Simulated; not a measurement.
Run report: MoRu$_{3}$W, single-point calculation

System: MoRu$_{3}$W (Pm-3m, 10 atoms in the cell).
Method: DFT PBE, scalar-relativistic, plane waves, PAW, no spin polarisation.

The structure was made by a generator, so it may or may not be a known phase.

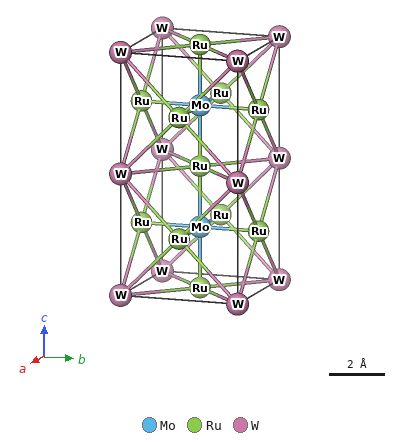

The structure as given in the input (ball-and-stick view of the cell of the calculation, seen slightly off an axis).

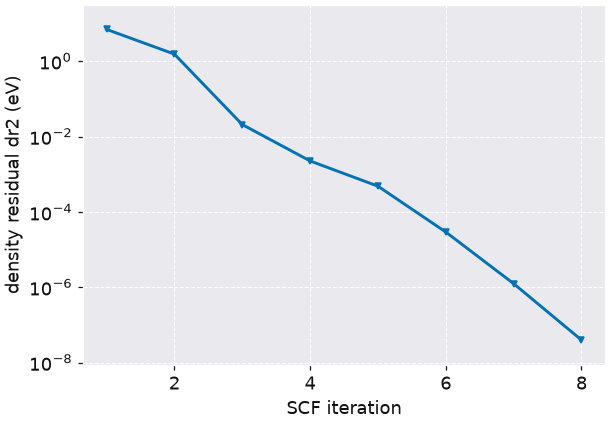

Convergence of the self-consistent field: density residual dr2 against the SCF iteration. The residual falls at every step.

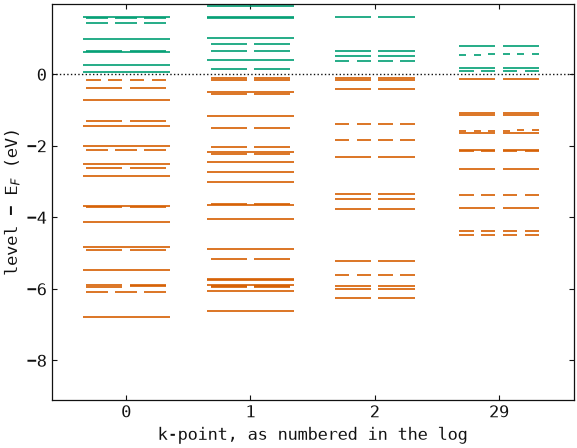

Kohn–Sham levels near the Fermi level (dotted) at the few k-points that the log prints; levels within 0.02 eV of each other stand side by side. The system is metallic on the full mesh.

The input and output of the run follow.

## Input file
```yaml
crystal:
  lattice:
    - [0.0, 4.5286607292, 0.0]
    - [0.0, 0.0, 4.5286607292]
    - [9.0573214584, 0.0, 0.0]
  atoms:
    - { symbol: Mo, position: [0.5, 0.5, 0.25] }
    - { symbol: Mo, position: [0.5, 0.5, 0.75] }
    - { symbol: Ru, position: [0.5, 0.5, 0.0] }
    - { symbol: Ru, position: [0.5, 0.5, 0.5] }
    - { symbol: Ru, position: [0.0, 0.5, 0.25] }
    - { symbol: Ru, position: [0.0, 0.5, 0.75] }
    - { symbol: Ru, position: [0.5, 0.0, 0.25] }
    - { symbol: Ru, position: [0.5, 0.0, 0.75] }
    - { symbol: W, position: [0.0, 0.0, 0.5] }
    - { symbol: W, position: [0.0, 0.0, 0.0] }
basis:
  ecutwfc: 420
kpoints:
  mp_grid: { grid: [6, 6, 4] }
hamiltonian:
  xc: pbe
scf:
  occupations: { method: gaussian, width: 0.2 }
  lower_state_search: "off"
output:
  forces: true
  stress: true
  eigenvalues: true
```

Launch command:
```bash
dft run input.yaml --threads 1 --pin off --max-ram 2560MiB --backend cpu --events-out ev --progress --plain --runs-dir out
```

## Output
```
Engine: dft, x86_64-unknown-linux-gnu
Pseudopotentials: kind: paw
Pseudopotential: Mo, paw, valence charge 14, recommended cutoff 420 eV (normal), Mo.paw
Pseudopotential: Ru, paw, valence charge 16, recommended cutoff 420 eV (normal), Ru.paw
Pseudopotential: W, paw, valence charge 14, recommended cutoff 420 eV (normal), W.paw
Functional definition: PBE
  parameter kappa = 0.804
  parameter beta = 0.06672455060314922
  exchange = pbe_x(kappa = kappa, mu = beta*pi^2/3)
  correlation = pbe_c(beta = beta)
Crystal: 10 atoms, lattice volume = 185.755 Å³
Basis set: ecut = 420 eV, 3679 PW (Γ), exchange–correlation on 64×64×128 points (8 copies of the dense FFT grid, shifted against one another)
Bands: 92, of which v1, the nominal top of the filled ones, is band 76 counted from 1 (75 counted from 0)
Symmetry: 32 space group operations
Space group: Pm-3m (ITA 221), of the structure as read, at distance tolerance 5.7e-5 Å
k-points: 30 of 144
Non-local potential: Mo, projectors of the file, l = 0: 3, l = 1: 2, l = 2: 2, l = 3: 1
Non-local potential: Ru, projectors of the file, l = 0: 3, l = 1: 2, l = 2: 2, l = 3: 1
Non-local potential: W, projectors of the file, l = 0: 3, l = 1: 2, l = 2: 2, l = 3: 1
PAW form: soft (Blöchl's): semilocal exchange-correlation on the pseudo side does not see the compensation charge
PAW one-centre angular grid: Mo, 590 points (default); XC on 64 Gauss nodes
PAW one-centre angular grid: Ru, 590 points (default); XC on 64 Gauss nodes
PAW one-centre angular grid: W, 590 points (default); XC on 64 Gauss nodes
Initial density: superposition of atomic densities (neutral atoms: chi_scale 0, normalization atom), corrected by the library's trained network
Initial wavefunctions: pseudopotential atomic-orbital guess
Functional: x = pbe(κ = 0.804, μ = 0.2195149727645171), c = pbe(β = 0.06672455060314922)
SCF iter   1: F=—  HF=-65934.912375 eV  |F-HF|=—  |Δ(HF+E_count)|=         —  Δρ=3.49e-2  dr2=7.02e0  ethr=1.77e-3  ⟨swp⟩=4.5  Hψ=9906  notcnv=0
preconditioner: auto → Kerker (q_TF=auto, 2.639 Å⁻¹)  [metal: Δε(μ)=0.015 eV  Ē_g=4.108 eV  σ=0.200 eV  W_gap=0.04  n_scr=54 (ndim 8)  ℏωp=23.1 eV  f_vac=0.000  D(μ)=15.85/eV (n_scr^D=186)]
SCF iter   2: F=—  HF=-65934.582386 eV  |F-HF|=—  |Δ(HF+E_count)|=   3.30e-1  Δρ=1.60e-2  dr2=1.55e0  ethr=1.77e-3  ⟨swp⟩=1.0  Hψ=3180  notcnv=0
SCF iter   3: F=—  HF=-65934.474323 eV  |F-HF|=—  |Δ(HF+E_count)|=   1.08e-1  Δρ=2.17e-3  dr2=2.09e-2  ethr=1.02e-3  ⟨swp⟩=1.1  Hψ=2691  notcnv=0  defer=3
SCF iter   4: F=—  HF=-65934.470236 eV  |F-HF|=—  |Δ(HF+E_count)|=   4.09e-3  Δρ=7.83e-4  dr2=2.26e-3  ethr=1.37e-5  ⟨swp⟩=1.3  Hψ=2758  notcnv=0  defer=5
SCF iter   5: F=—  HF=-65934.469985 eV  |F-HF|=—  |Δ(HF+E_count)|=   2.50e-4  Δρ=3.39e-4  dr2=4.83e-4  ethr=1.49e-6  ⟨swp⟩=2.0  Hψ=3566  notcnv=0  defer=5
SCF iter   6: F=—  HF=-65934.469956 eV  |F-HF|=—  |Δ(HF+E_count)|=   2.91e-5  Δρ=9.29e-5  dr2=2.93e-5  ethr=3.18e-7  ⟨swp⟩=1.7  Hψ=2829  notcnv=0  defer=5
SCF iter   7: F=—  HF=-65934.470746 eV  |F-HF|=—  |Δ(HF+E_count)|=   7.89e-4  Δρ=2.09e-5  dr2=1.25e-6  ethr=1.93e-8  ⟨swp⟩=2.0  Hψ=4181  notcnv=0  defer=12
SCF iter   8: F=-65934.470746 eV  HF=-65934.470746 eV  |F-HF|=2.55e-8  |Δ(HF+E_count)|=   4.41e-8  Δρ=4.34e-6  dr2=3.98e-8  ethr=6.58e-11  ⟨swp⟩=8.2  Hψ=9625  notcnv=0
the search or the solves at the SCF's close seem to have found levels that the self-consistency loop had missed (the run counts 4). By its estimate they hold under 1e-12 electrons; where the run keeps them, the occupations were computed again with them
SCF 1 converged in 8 iterations: F = -65934.470746 eV  dr2 = 3.98e-8
  greatest PAW one-centre occupation: 1.000 electrons in one spin orbital (limit 2), on the W atom at site 9 (counted from 0), in its partial waves of l = 0
SCF converged after 8 iterations
Free energy (F): -65934.470746 eV
Harris-Foulkes:  -65934.470746 eV  (|F-HF|=2.55e-8)
Internal energy: -65934.102431 eV  (E = F + TS)
E sigma→0 (E₀):  -65934.286588 eV
Entropy (-TS):   -0.368315 eV (-36.831 meV/atom)
Fermi energy:    16.956525 eV
--- Per-component energies (eV) ---
  E_band       = -1478.453502
  E_kinetic    = 4873.215163
  E_local      = -14793.735764  (includes V_loc(G=0)·N_el)
  E_nonlocal   = 2378.382382
  E_hartree    = 5150.709919
  E_xc         = -2027.801245
  E_vxc        = -2348.914195  (∫ρ·V_xc dr)
  E_paw        = -44305.802868  (= ΣΔE_a)
  E_vpaw       = -1888.819972  (= ΣTr[D̂ρ^β])
  E_aug_tail   = -0.001026  (compensation charges beyond the density's cutoff)
  E_ewald      = -17209.068991
  E_smearing   = -0.368315  (= −TS)
  E_closure    = 0.000000  (closes the sum)
  Σ components = -65934.470746   (vs F -65934.470746, Δ=0.00e0)
--- Forces (eV/Å), atoms counted from 1 ---
  atom   1  Mo     0.00000000     0.00000000     0.00000000
  atom   2  Mo     0.00000000     0.00000000     0.00000000
  atom   3  Ru     0.00000000    -0.00000000     0.00000000
  atom   4  Ru     0.00000000    -0.00000000    -0.00000000
  atom   5  Ru     0.00000000     0.00000000     0.00000000
  atom   6  Ru     0.00000000     0.00000000     0.00000000
  atom   7  Ru     0.00000000    -0.00000000     0.00000000
  atom   8  Ru     0.00000000    -0.00000000     0.00000000
  atom   9  W      0.00000000     0.00000000    -0.00000000
  atom  10  W      0.00000000     0.00000000     0.00000000
  max |Σ_I F_I| component: 4.69e-26 eV/Å
--- Stress (GPa, compression-positive) ---
        0.232432       0.000000       0.000000
        0.000000       0.290227      -0.000000
        0.000000       0.000000       0.290227
  P = ⅓ Tr σ = 0.2710 GPa (2.710 kbar)
--- Band table (eV; the first three rows and the last of 30) ---
  k-point 0: bands = ["-57.9132", "-57.9131", "-55.6599", "-55.6458", "-55.6403", "-55.6291", "-55.6240", "-55.6240", "-44.6532", "-44.6329", "-26.3749", "-26.3621", "-26.3621", "-26.3558", "-26.3558", "-26.0923", "-25.5173", "-25.5077", "-25.5077", "-25.5068", "-25.5068", "-25.5024", "-25.4985", "-25.4985", "-25.4940", "-25.4940", "-25.4899", "-25.4889", "-22.0138", "-22.0095", "-22.0089", "-22.0089", "-22.0078", "-22.0078", "-18.9804", "-18.5333", "-18.5333", "-18.5273", "-18.5233", "-18.5233", "10.1781", "10.8753", "10.8753", "10.8770", "11.0205", "11.0268", "11.0536", "11.0701", "11.4752", "12.0351", "12.0351", "12.1204", "12.8229", "13.2376", "13.2396", "13.2678", "14.1236", "14.3387", "14.3387", "14.4451", "14.8510", "14.8514", "14.8514", "14.9423", "15.5107", "15.6543", "15.6543", "16.2471", "16.5846", "16.5846", "16.8022", "16.8022", "16.8046", "16.8060", "17.0138", "17.2104", "17.5912", "17.6186", "17.6187", "17.9360", "18.3896", "18.3899", "18.3899", "18.5295", "18.5297", "18.5297", "18.5672", "19.4584", "19.4584", "19.6262", "20.6056", "20.6686"]
  k-point 1: bands = ["-57.9132", "-57.9131", "-55.6586", "-55.6496", "-55.6368", "-55.6301", "-55.6240", "-55.6240", "-44.6503", "-44.6359", "-26.3612", "-26.3612", "-26.3568", "-26.3568", "-26.3359", "-26.1364", "-25.5141", "-25.5076", "-25.5076", "-25.5069", "-25.5069", "-25.5039", "-25.4978", "-25.4978", "-25.4947", "-25.4947", "-25.4897", "-25.4891", "-22.0132", "-22.0101", "-22.0087", "-22.0087", "-22.0079", "-22.0079", "-18.9128", "-18.5926", "-18.5318", "-18.5318", "-18.5248", "-18.5248", "10.3245", "10.9011", "10.9955", "10.9955", "11.0257", "11.0334", "11.0641", "11.1922", "11.2353", "11.7792", "11.7792", "12.0644", "12.8994", "13.2910", "13.3242", "13.3348", "13.9399", "14.2142", "14.5053", "14.7212", "14.7212", "14.7922", "14.9225", "14.9225", "15.4512", "15.4512", "15.8018", "16.4036", "16.4036", "16.4566", "16.8048", "16.8058", "16.8570", "16.8570", "17.1092", "17.1173", "17.3642", "17.5951", "17.6141", "17.7936", "17.7936", "17.9677", "18.5347", "18.5614", "18.8668", "19.4028", "19.4028", "19.5586", "19.5586", "19.7539", "20.5128", "20.5128"]
  k-point 2: bands = ["-57.9131", "-57.9131", "-55.6548", "-55.6548", "-55.6327", "-55.6327", "-55.6240", "-55.6240", "-44.6431", "-44.6431", "-26.3590", "-26.3590", "-26.3590", "-26.3590", "-26.2386", "-26.2386", "-25.5082", "-25.5082", "-25.5073", "-25.5073", "-25.5073", "-25.5073", "-25.4962", "-25.4962", "-25.4962", "-25.4962", "-25.4894", "-25.4894", "-22.0116", "-22.0116", "-22.0083", "-22.0083", "-22.0083", "-22.0083", "-18.7515", "-18.7515", "-18.5283", "-18.5283", "-18.5283", "-18.5283", "10.7060", "10.7060", "10.9615", "10.9615", "11.0490", "11.0490", "11.3311", "11.3311", "11.3311", "11.3311", "11.7319", "11.7319", "13.1815", "13.1815", "13.4685", "13.4685", "13.5986", "13.5986", "14.6494", "14.6494", "15.1207", "15.1207", "15.1207", "15.1207", "15.5669", "15.5669", "15.5669", "15.5669", "16.5447", "16.5447", "16.8053", "16.8053", "16.8399", "16.8399", "17.3271", "17.3271", "17.3271", "17.3271", "17.4722", "17.4722", "17.6044", "17.6044", "18.5478", "18.5478", "19.7959", "19.7959", "19.7959", "19.7959", "20.1208", "20.1208", "20.1569", "20.1569"]
  k-point 29: bands = ["-57.9131", "-57.9131", "-55.6418", "-55.6418", "-55.6318", "-55.6318", "-55.6318", "-55.6318", "-44.6837", "-44.6837", "-26.2309", "-26.2309", "-26.0822", "-26.0822", "-26.0754", "-26.0754", "-25.5563", "-25.5563", "-25.5425", "-25.5425", "-25.5425", "-25.5425", "-25.4669", "-25.4669", "-25.4669", "-25.4669", "-25.4511", "-25.4511", "-22.0110", "-22.0110", "-22.0096", "-22.0096", "-22.0096", "-22.0096", "-18.9942", "-18.9942", "-18.9942", "-18.9942", "-18.7731", "-18.7731", "12.4730", "12.4730", "12.4730", "12.4730", "12.5724", "12.5724", "12.5762", "12.5762", "13.2080", "13.2080", "13.5676", "13.5676", "13.5676", "13.5676", "14.3032", "14.3032", "14.8186", "14.8186", "14.8186", "14.8186", "14.8460", "14.8460", "15.3209", "15.3209", "15.3729", "15.3729", "15.3729", "15.3729", "15.3864", "15.3864", "15.8237", "15.8237", "15.8636", "15.8636", "16.8230", "16.8230", "17.0499", "17.0499", "17.0499", "17.0499", "17.1403", "17.1403", "17.5021", "17.5021", "17.5149", "17.5149", "17.5149", "17.5149", "17.7500", "17.7500", "18.9671", "18.9671"]
```

## Results in brief

| quantity | value |
| --- | --- |
| outcome | converged |
| space group (tolerance 0.01 Å) | Pm-3m (221) |
| electrons treated | 152 |
| free energy | −65934.4707 eV |
| Fermi energy | 16.957 eV |
| gap on the k-point mesh | none (metallic) |
| pressure | 0.27 GPa |
| largest force (length of the vector) | under 0.001 eV/Å |
| hardware | 1 thread of Intel Xeon @ 2.50GHz (Skylake/Cascade Lake), 12 GiB of memory available, shared host |
| wall time | 34 s |
| peak memory | 0.74 GiB |

## Notes

Spin–orbit coupling is left out, which matters for W.
